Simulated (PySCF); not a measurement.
C9H17NSi (SMILES C=C[Si](C=C)(C=C)N(C)CC)

The calculation's input:

```
{"job": {"kind": "nmr", "xc": "PBE0", "basis": "pcSseg-1"}, "charge": 0, "multiplicity": 1}
Si     0.486822     0.213140     0.070500
C      0.461264     0.238565     1.942555
C      1.566415     0.363826     2.687003
H     -0.503602     0.194537     2.466982
H      2.561093     0.430554     2.231062
H      1.532978     0.409110     3.781804
C      2.247980     0.150634    -0.566812
C      2.883160     1.197989    -1.106126
H      2.790696    -0.801482    -0.482305
H      2.389051     2.170721    -1.215422
H      3.919762     1.137544    -1.458729
C     -0.312331     1.795658    -0.556709
C     -0.549416     2.870306     0.205563
H     -0.615303     1.841520    -1.612759
H     -0.270250     2.891134     1.265965
H     -1.028659     3.776356    -0.184340
N     -0.339508    -1.215376    -0.494265
C     -0.340964    -1.502926    -1.907377
C     -1.371830    -1.878314     0.273818
C     -2.772534    -1.298358     0.107376
H     -0.274571    -2.592424    -2.088215
H     -1.241130    -1.136832    -2.441271
H      0.533405    -1.039628    -2.392279
H     -1.380831    -2.950061    -0.004110
H     -1.090735    -1.851663     1.339190
H     -3.508994    -1.865928     0.697793
H     -2.802832    -0.248199     0.439354
H     -3.099178    -1.323422    -0.943716
```

Launched as:

```sh
OMP_NUM_THREADS=2 python probes_run.py task.json out
```

Geometry: PBE0-D3(BJ)/def2-SVP.

These are results of PBE0/pcSseg-1, SCF density, gas phase, non-relativistic (PySCF), not measurements.

**What will maps of the electron density and electron localisation function show?**

C–C (1.34 Å): ρ at the midpoint is about 2.2 e/Å³; the ELF peaks at about 0.90 between the atoms: a short, multiple covalent bond.
C–Si (1.87 Å): ρ at the midpoint is about 0.96 e/Å³; the ELF peaks at about 0.95 between the atoms (a shared electron pair).
C–H (1.10 Å): ρ is about 2 e/Å³ halfway; the ELF climbs to about 1 towards the hydrogen, as it does in any bond to H (a covalent bond by its length).

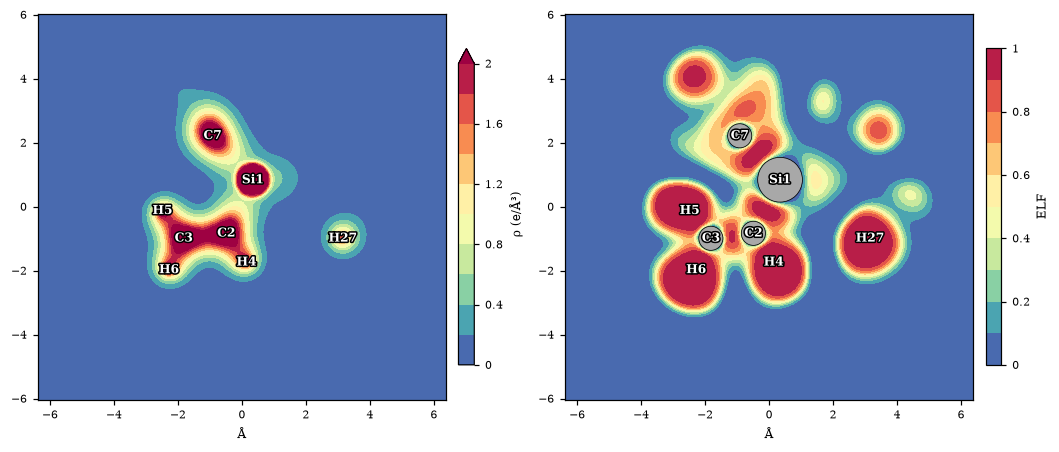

Computed electron density and electron localisation function on the plane of atoms H5, C3 and H6, in this order. Grey discs cover the atomic cores in the ELF map. 

Cost: the PBE0/pcSseg-1 NMR shielding run behind this (28 atoms in its input) needed 38 s (wall time) on 2 threads of AMD EPYC 9R45, with a peak memory of 2.2 GiB. The host was shared, so the time is rough.
